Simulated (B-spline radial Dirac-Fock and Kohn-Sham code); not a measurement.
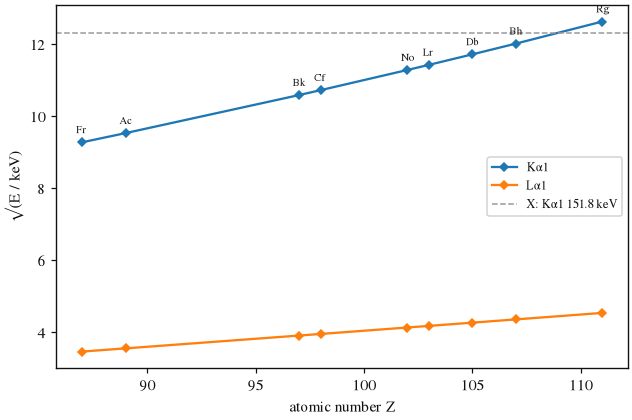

A Moseley plot: square roots of X-ray line energies of free neutral atoms against atomic number. Method: Dirac–Fock ΔSCF (average of configuration, Fermi nucleus, Breit and QED terms, no correlation) (computed with a radial B-spline solver).

> The dashed line marks the Kα1 energy of an element X that is left out of the plot. Which element is it?

Meitnerium, Z = 109: Kα1 = 151.8 keV falls between Bh (144.4 keV) and Rg (159.5 keV), and √E is nearly linear in Z.
